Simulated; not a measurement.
## Molecular dynamics of BNH₅OF (part 1 of 3)

BNH₅OF, computed with RKS PBE0/def2-SVP.

It belongs to a series of runs on one base structure; here: dynamics from the highest image of the converged band. Figures and captions count atoms from 1; the log counts them from 0 in places.

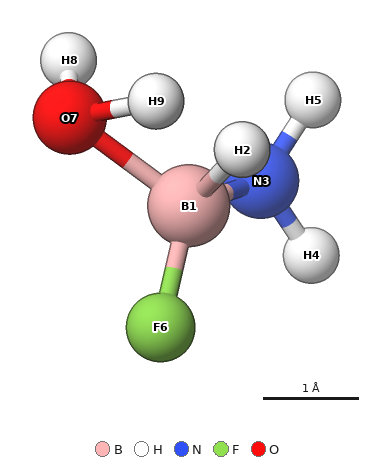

The structure as given in the input (ball-and-stick view, seen at a tilt; atoms are numbered from 1 in the order of the input).

Input file:
```yaml
crystal:
  periodic: [false, false, false]
  atoms:
    - { symbol: B, position_ang: [0.074623, 0.238379, 0.068127] }
    - { symbol: H, position_ang: [0.119051, -0.352056, 1.356452] }
    - { symbol: "N", position_ang: [1.349611, 0.217397, -0.613653] }
    - { symbol: H, position_ang: [1.42002, -0.451577, -1.372185] }
    - { symbol: H, position_ang: [2.207137, 0.225651, -0.075501] }
    - { symbol: F, position_ang: [-0.997153, -0.262252, -0.577437] }
    - { symbol: O, position_ang: [-0.250208, 1.618264, 0.733373] }
    - { symbol: H, position_ang: [0.500753, 2.205178, 0.563525] }
    - { symbol: H, position_ang: [-0.029436, 0.691621, 1.4853] }
basis:
  gaussian: { orbitals: def2-SVP }
hamiltonian:
  xc: pbe0
md:
  timestep: 0.5
  n_steps: 200
  ensemble: nve
  temperature: 100.0
  initial_velocities: maxwell_boltzmann
  seed: 5398
```

Run as:
```bash
dft run input.yaml --threads 2 --pin off --max-ram 3072MiB --backend cpu --events-out ev --progress --plain --runs-dir out
```

What the program printed:
```
Engine: dft, aarch64-unknown-linux-gnu
Functional definition: PBE0
  parameter a = 0.25
  parameter kappa = 0.804
  parameter beta = 0.06672455060314922
  exchange = (1 - a)*pbe_x(kappa = kappa, mu = beta*pi^2/3) + a*exact_x
  correlation = pbe_c(beta = beta)
881 factors; integrals over basis functions are off by at most 4.8e-4 eV
mean field evaluation 1: about -6993.4636 eV, gradient 6.1e1 eV
mean field evaluation 2: about -6987.9064 eV, gradient 8.0e1 eV
mean field evaluation 4: about -7000.2360 eV, gradient 3.2e0 eV
mean field evaluation 8: about -7000.2988 eV, gradient 1.3e-1 eV
mean field -7000.29886552 eV, -257.2562383350 hartree, gradient 2.0e-5 eV, S^2 0.000000; 0 other end points of the search recorded, 0 dependent functions left out
the calculation of the forces begins
reference -7000.29888766 eV, -257.2562391487 hartree; 17, 17 occupied and 64, 64 virtual orbitals, 881 factors
md step     0: t =     0.00 fs  T =   100.0 K  F+E_penalty+E_count = -7000.29886552 eV  E_kin = 0.090482 eV  conserved = -7000.20838352 eV  (25 SCF iters)
these checks for a lower state are left out or cut short: starts, cluster_reference, orbital_swaps, neighbouring_geometries, increment
881 factors; integrals over basis functions are off by at most 4.7e-4 eV
mean field evaluation 16: about -7000.2503 eV, gradient 7.6e-1 eV
mean field -7000.29665311 eV, -257.2561570304 hartree, gradient 1.0e-5 eV, S^2 0.000000; 0 other end points of the search recorded, 0 dependent functions left out
the calculation of the forces begins
reference -7000.29667531 eV, -257.2561578460 hartree; 17, 17 occupied and 64, 64 virtual orbitals, 881 factors
md step     1: t =     0.50 fs  T =    97.6 K  F+E_penalty+E_count = -7000.29665311 eV  E_kin = 0.088337 eV  conserved = -7000.20831649 eV  (31 SCF iters)
[... from here on the SCF iterations and repeated set-up lines of each step are left out, up to the last step ...]
md step     2: t =     1.00 fs  T =    91.5 K  F+E_penalty+E_count = -7000.29095355 eV  E_kin = 0.082780 eV  conserved = -7000.20817377 eV  (31 SCF iters)
md step     3: t =     1.50 fs  T =    83.9 K  F+E_penalty+E_count = -7000.28395421 eV  E_kin = 0.075936 eV  conserved = -7000.20801827 eV  (31 SCF iters)
md step     4: t =     2.00 fs  T =    77.5 K  F+E_penalty+E_count = -7000.27806991 eV  E_kin = 0.070160 eV  conserved = -7000.20790966 eV  (31 SCF iters)
md step     5: t =     2.50 fs  T =    74.2 K  F+E_penalty+E_count = -7000.27500073 eV  E_kin = 0.067116 eV  conserved = -7000.20788465 eV  (24 SCF iters)
md step     6: t =     3.00 fs  T =    74.3 K  F+E_penalty+E_count = -7000.27514501 eV  E_kin = 0.067197 eV  conserved = -7000.20794771 eV  (24 SCF iters)
md step     7: t =     3.50 fs  T =    76.8 K  F+E_penalty+E_count = -7000.27752362 eV  E_kin = 0.069452 eV  conserved = -7000.20807159 eV  (31 SCF iters)
md step     8: t =     4.00 fs  T =    79.6 K  F+E_penalty+E_count = -7000.28021385 eV  E_kin = 0.072009 eV  conserved = -7000.20820521 eV  (31 SCF iters)
md step     9: t =     4.50 fs  T =    80.5 K  F+E_penalty+E_count = -7000.28116002 eV  E_kin = 0.072871 eV  conserved = -7000.20828886 eV  (31 SCF iters)
md step    10: t =     5.00 fs  T =    78.3 K  F+E_penalty+E_count = -7000.27911012 eV  E_kin = 0.070834 eV  conserved = -7000.20827608 eV  (31 SCF iters)
md step    11: t =     5.50 fs  T =    73.1 K  F+E_penalty+E_count = -7000.27432431 eV  E_kin = 0.066166 eV  conserved = -7000.20815848 eV  (31 SCF iters)
md step    12: t =     6.00 fs  T =    67.1 K  F+E_penalty+E_count = -7000.26867506 eV  E_kin = 0.060694 eV  conserved = -7000.20798059 eV  (31 SCF iters)
md step    13: t =     6.50 fs  T =    63.1 K  F+E_penalty+E_count = -7000.26493606 eV  E_kin = 0.057109 eV  conserved = -7000.20782665 eV  (24 SCF iters)
md step    14: t =     7.00 fs  T =    63.8 K  F+E_penalty+E_count = -7000.26548586 eV  E_kin = 0.057710 eV  conserved = -7000.20777562 eV  (24 SCF iters)
md step    15: t =     7.50 fs  T =    69.9 K  F+E_penalty+E_count = -7000.27111381 eV  E_kin = 0.063264 eV  conserved = -7000.20785001 eV  (31 SCF iters)
md step    16: t =     8.00 fs  T =    80.3 K  F+E_penalty+E_count = -7000.28068589 eV  E_kin = 0.072687 eV  conserved = -7000.20799908 eV  (31 SCF iters)
md step    17: t =     8.50 fs  T =    92.6 K  F+E_penalty+E_count = -7000.29191331 eV  E_kin = 0.083781 eV  conserved = -7000.20813214 eV  (26 SCF iters)
md step    18: t =     9.00 fs  T =   104.5 K  F+E_penalty+E_count = -7000.30273414 eV  E_kin = 0.094560 eV  conserved = -7000.20817437 eV  (31 SCF iters)
md step    19: t =     9.50 fs  T =   115.3 K  F+E_penalty+E_count = -7000.31247453 eV  E_kin = 0.104370 eV  conserved = -7000.20810462 eV  (31 SCF iters)
md step    20: t =    10.00 fs  T =   126.3 K  F+E_penalty+E_count = -7000.32220719 eV  E_kin = 0.114250 eV  conserved = -7000.20795670 eV  (30 SCF iters)
md step    21: t =    10.50 fs  T =   139.8 K  F+E_penalty+E_count = -7000.33425787 eV  E_kin = 0.126461 eV  conserved = -7000.20779646 eV  (30 SCF iters)
md step    22: t =    11.00 fs  T =   158.6 K  F+E_penalty+E_count = -7000.35120378 eV  E_kin = 0.143512 eV  conserved = -7000.20769217 eV  (30 SCF iters)
md step    23: t =    11.50 fs  T =   184.7 K  F+E_penalty+E_count = -7000.37481748 eV  E_kin = 0.167124 eV  conserved = -7000.20769307 eV  (30 SCF iters)
md step    24: t =    12.00 fs  T =   218.3 K  F+E_penalty+E_count = -7000.40530601 eV  E_kin = 0.197488 eV  conserved = -7000.20781753 eV  (30 SCF iters)
md step    25: t =    12.50 fs  T =   257.5 K  F+E_penalty+E_count = -7000.44104609 eV  E_kin = 0.232999 eV  conserved = -7000.20804664 eV  (30 SCF iters)
md step    26: t =    13.00 fs  T =   299.1 K  F+E_penalty+E_count = -7000.47891480 eV  E_kin = 0.270594 eV  conserved = -7000.20832037 eV  (30 SCF iters)
md step    27: t =    13.50 fs  T =   339.0 K  F+E_penalty+E_count = -7000.51525062 eV  E_kin = 0.306709 eV  conserved = -7000.20854170 eV  (30 SCF iters)
md step    28: t =    14.00 fs  T =   374.4 K  F+E_penalty+E_count = -7000.54733430 eV  E_kin = 0.338731 eV  conserved = -7000.20860337 eV  (30 SCF iters)
md step    29: t =    14.50 fs  T =   405.0 K  F+E_penalty+E_count = -7000.57493154 eV  E_kin = 0.366482 eV  conserved = -7000.20844912 eV  (29 SCF iters)
md step    30: t =    15.00 fs  T =   434.2 K  F+E_penalty+E_count = -7000.60097993 eV  E_kin = 0.392835 eV  conserved = -7000.20814476 eV  (29 SCF iters)
md step    31: t =    15.50 fs  T =   467.0 K  F+E_penalty+E_count = -7000.63045359 eV  E_kin = 0.422568 eV  conserved = -7000.20788525 eV  (30 SCF iters)
md step    32: t =    16.00 fs  T =   507.9 K  F+E_penalty+E_count = -7000.66742990 eV  E_kin = 0.459550 eV  conserved = -7000.20787958 eV  (30 SCF iters)
md step    33: t =    16.50 fs  T =   556.9 K  F+E_penalty+E_count = -7000.71208687 eV  E_kin = 0.503906 eV  conserved = -7000.20818109 eV  (30 SCF iters)
md step    34: t =    17.00 fs  T =   609.4 K  F+E_penalty+E_count = -7000.76002767 eV  E_kin = 0.551398 eV  conserved = -7000.20862918 eV  (28 SCF iters)
md step    35: t =    17.50 fs  T =   658.4 K  F+E_penalty+E_count = -7000.80469782 eV  E_kin = 0.595725 eV  conserved = -7000.20897283 eV  (27 SCF iters)
md step    36: t =    18.00 fs  T =   698.6 K  F+E_penalty+E_count = -7000.84112378 eV  E_kin = 0.632075 eV  conserved = -7000.20904881 eV  (28 SCF iters)
md step    37: t =    18.50 fs  T =   728.9 K  F+E_penalty+E_count = -7000.86839452 eV  E_kin = 0.659535 eV  conserved = -7000.20885941 eV  (28 SCF iters)
md step    38: t =    19.00 fs  T =   752.8 K  F+E_penalty+E_count = -7000.88968125 eV  E_kin = 0.681152 eV  conserved = -7000.20852905 eV  (28 SCF iters)
md step    39: t =    19.50 fs  T =   776.0 K  F+E_penalty+E_count = -7000.91036709 eV  E_kin = 0.702154 eV  conserved = -7000.20821339 eV  (29 SCF iters)
md step    40: t =    20.00 fs  T =   804.1 K  F+E_penalty+E_count = -7000.93561121 eV  E_kin = 0.727578 eV  conserved = -7000.20803326 eV  (29 SCF iters)
md step    41: t =    20.50 fs  T =   840.3 K  F+E_penalty+E_count = -7000.96839091 eV  E_kin = 0.760341 eV  conserved = -7000.20804950 eV  (29 SCF iters)
md step    42: t =    21.00 fs  T =   884.4 K  F+E_penalty+E_count = -7001.00847395 eV  E_kin = 0.800211 eV  conserved = -7000.20826261 eV  (29 SCF iters)
md step    43: t =    21.50 fs  T =   932.5 K  F+E_penalty+E_count = -7001.05237608 eV  E_kin = 0.843759 eV  conserved = -7000.20861738 eV  (29 SCF iters)
md step    44: t =    22.00 fs  T =   978.4 K  F+E_penalty+E_count = -7001.09424391 eV  E_kin = 0.885238 eV  conserved = -7000.20900637 eV  (29 SCF iters)
md step    45: t =    22.50 fs  T =  1014.9 K  F+E_penalty+E_count = -7001.12759210 eV  E_kin = 0.918312 eV  conserved = -7000.20927984 eV  (29 SCF iters)
md step    46: t =    23.00 fs  T =  1037.1 K  F+E_penalty+E_count = -7001.14767017 eV  E_kin = 0.938380 eV  conserved = -7000.20929054 eV  (29 SCF iters)
md step    47: t =    23.50 fs  T =  1044.1 K  F+E_penalty+E_count = -7001.15373404 eV  E_kin = 0.944755 eV  conserved = -7000.20897891 eV  (28 SCF iters)
md step    48: t =    24.00 fs  T =  1040.5 K  F+E_penalty+E_count = -7001.14991454 eV  E_kin = 0.941454 eV  conserved = -7000.20846085 eV  (29 SCF iters)
md step    49: t =    24.50 fs  T =  1033.9 K  F+E_penalty+E_count = -7001.14347848 eV  E_kin = 0.935469 eV  conserved = -7000.20800918 eV  (28 SCF iters)
md step    50: t =    25.00 fs  T =  1031.1 K  F+E_penalty+E_count = -7001.14085265 eV  E_kin = 0.932972 eV  conserved = -7000.20788028 eV  (29 SCF iters)
md step    51: t =    25.50 fs  T =  1034.3 K  F+E_penalty+E_count = -7001.14392884 eV  E_kin = 0.935813 eV  conserved = -7000.20811546 eV  (30 SCF iters)
md step    52: t =    26.00 fs  T =  1039.9 K  F+E_penalty+E_count = -7001.14944130 eV  E_kin = 0.940920 eV  conserved = -7000.20852170 eV  (29 SCF iters)
md step    53: t =    26.50 fs  T =  1042.1 K  F+E_penalty+E_count = -7001.15171511 eV  E_kin = 0.942874 eV  conserved = -7000.20884122 eV  (30 SCF iters)
md step    54: t =    27.00 fs  T =  1036.1 K  F+E_penalty+E_count = -7001.14641695 eV  E_kin = 0.937490 eV  conserved = -7000.20892705 eV  (26 SCF iters)
md step    55: t =    27.50 fs  T =  1021.2 K  F+E_penalty+E_count = -7001.13276174 eV  E_kin = 0.923974 eV  conserved = -7000.20878814 eV  (30 SCF iters)
md step    56: t =    28.00 fs  T =  1000.1 K  F+E_penalty+E_count = -7001.11341081 eV  E_kin = 0.904881 eV  conserved = -7000.20852962 eV  (30 SCF iters)
md step    57: t =    28.50 fs  T =   977.6 K  F+E_penalty+E_count = -7001.09286685 eV  E_kin = 0.884595 eV  conserved = -7000.20827228 eV  (30 SCF iters)
md step    58: t =    29.00 fs  T =   958.7 K  F+E_penalty+E_count = -7001.07555806 eV  E_kin = 0.867454 eV  conserved = -7000.20810377 eV  (30 SCF iters)
md step    59: t =    29.50 fs  T =   946.4 K  F+E_penalty+E_count = -7001.06440007 eV  E_kin = 0.856336 eV  conserved = -7000.20806403 eV  (30 SCF iters)
md step    60: t =    30.00 fs  T =   941.6 K  F+E_penalty+E_count = -7001.06011076 eV  E_kin = 0.851963 eV  conserved = -7000.20814779 eV  (29 SCF iters)
md step    61: t =    30.50 fs  T =   942.7 K  F+E_penalty+E_count = -7001.06127609 eV  E_kin = 0.852969 eV  conserved = -7000.20830756 eV  (30 SCF iters)
md step    62: t =    31.00 fs  T =   946.8 K  F+E_penalty+E_count = -7001.06512049 eV  E_kin = 0.856663 eV  conserved = -7000.20845751 eV  (30 SCF iters)
md step    63: t =    31.50 fs  T =   950.9 K  F+E_penalty+E_count = -7001.06888440 eV  E_kin = 0.860388 eV  conserved = -7000.20849635 eV  (30 SCF iters)
md step    64: t =    32.00 fs  T =   953.8 K  F+E_penalty+E_count = -7001.07141041 eV  E_kin = 0.863037 eV  conserved = -7000.20837329 eV  (30 SCF iters)
md step    65: t =    32.50 fs  T =   956.9 K  F+E_penalty+E_count = -7001.07398328 eV  E_kin = 0.865849 eV  conserved = -7000.20813437 eV  (30 SCF iters)
md step    66: t =    33.00 fs  T =   963.2 K  F+E_penalty+E_count = -7001.07952244 eV  E_kin = 0.871564 eV  conserved = -7000.20795808 eV  (30 SCF iters)
md step    67: t =    33.50 fs  T =   974.9 K  F+E_penalty+E_count = -7001.09011086 eV  E_kin = 0.882108 eV  conserved = -7000.20800331 eV  (30 SCF iters)
md step    68: t =    34.00 fs  T =   990.8 K  F+E_penalty+E_count = -7001.10478469 eV  E_kin = 0.896518 eV  conserved = -7000.20826671 eV  (30 SCF iters)
md step    69: t =    34.50 fs  T =  1006.9 K  F+E_penalty+E_count = -7001.11961166 eV  E_kin = 0.911027 eV  conserved = -7000.20858439 eV  (30 SCF iters)
md step    70: t =    35.00 fs  T =  1018.2 K  F+E_penalty+E_count = -7001.13004235 eV  E_kin = 0.921262 eV  conserved = -7000.20878061 eV  (30 SCF iters)
md step    71: t =    35.50 fs  T =  1021.9 K  F+E_penalty+E_count = -7001.13346169 eV  E_kin = 0.924670 eV  conserved = -7000.20879153 eV  (30 SCF iters)
md step    72: t =    36.00 fs  T =  1018.4 K  F+E_penalty+E_count = -7001.13015625 eV  E_kin = 0.921494 eV  conserved = -7000.20866255 eV  (26 SCF iters)
md step    73: t =    36.50 fs  T =  1010.3 K  F+E_penalty+E_count = -7001.12265054 eV  E_kin = 0.914174 eV  conserved = -7000.20847623 eV  (30 SCF iters)
md step    74: t =    37.00 fs  T =  1001.4 K  F+E_penalty+E_count = -7001.11440685 eV  E_kin = 0.906106 eV  conserved = -7000.20830052 eV  (30 SCF iters)
md step    75: t =    37.50 fs  T =   995.2 K  F+E_penalty+E_count = -7001.10869204 eV  E_kin = 0.900514 eV  conserved = -7000.20817832 eV  (30 SCF iters)
md step    76: t =    38.00 fs  T =   994.3 K  F+E_penalty+E_count = -7001.10781540 eV  E_kin = 0.899676 eV  conserved = -7000.20813938 eV  (30 SCF iters)
md step    77: t =    38.50 fs  T =   999.6 K  F+E_penalty+E_count = -7001.11262590 eV  E_kin = 0.904415 eV  conserved = -7000.20821099 eV  (30 SCF iters)
md step    78: t =    39.00 fs  T =  1010.0 K  F+E_penalty+E_count = -7001.12219305 eV  E_kin = 0.913824 eV  conserved = -7000.20836949 eV  (30 SCF iters)
md step    79: t =    39.50 fs  T =  1022.8 K  F+E_penalty+E_count = -7001.13400550 eV  E_kin = 0.925432 eV  conserved = -7000.20857378 eV  (30 SCF iters)
md step    80: t =    40.00 fs  T =  1034.5 K  F+E_penalty+E_count = -7001.14475873 eV  E_kin = 0.936025 eV  conserved = -7000.20873404 eV  (30 SCF iters)
md step    81: t =    40.50 fs  T =  1042.2 K  F+E_penalty+E_count = -7001.15175868 eV  E_kin = 0.942991 eV  conserved = -7000.20876742 eV  (30 SCF iters)
md step    82: t =    41.00 fs  T =  1044.9 K  F+E_penalty+E_count = -7001.15415643 eV  E_kin = 0.945485 eV  conserved = -7000.20867132 eV  (30 SCF iters)
md step    83: t =    41.50 fs  T =  1043.8 K  F+E_penalty+E_count = -7001.15296651 eV  E_kin = 0.944414 eV  conserved = -7000.20855208 eV  (30 SCF iters)
md step    84: t =    42.00 fs  T =  1040.0 K  F+E_penalty+E_count = -7001.14953778 eV  E_kin = 0.941011 eV  conserved = -7000.20852709 eV  (30 SCF iters)
md step    85: t =    42.50 fs  T =  1033.6 K  F+E_penalty+E_count = -7001.14382820 eV  E_kin = 0.935207 eV  conserved = -7000.20862128 eV  (30 SCF iters)
md step    86: t =    43.00 fs  T =  1023.0 K  F+E_penalty+E_count = -7001.13428793 eV  E_kin = 0.925594 eV  conserved = -7000.20869428 eV  (30 SCF iters)
md step    87: t =    43.50 fs  T =  1007.0 K  F+E_penalty+E_count = -7001.11978999 eV  E_kin = 0.911174 eV  conserved = -7000.20861550 eV  (30 SCF iters)
md step    88: t =    44.00 fs  T =   987.1 K  F+E_penalty+E_count = -7001.10150987 eV  E_kin = 0.893118 eV  conserved = -7000.20839210 eV  (30 SCF iters)
md step    89: t =    44.50 fs  T =   966.7 K  F+E_penalty+E_count = -7001.08285923 eV  E_kin = 0.874705 eV  conserved = -7000.20815395 eV  (30 SCF iters)
md step    90: t =    45.00 fs  T =   950.0 K  F+E_penalty+E_count = -7001.06761598 eV  E_kin = 0.859585 eV  conserved = -7000.20803073 eV  (26 SCF iters)
```

The PBE0/def2-SVP dynamics run behind this (9 atoms in its input) took 3.9 min (wall time) on 2 threads of Arm Neoverse V2, with a peak memory of 0.15 GiB. The host was shared, so the time is rough. The program was a development build.
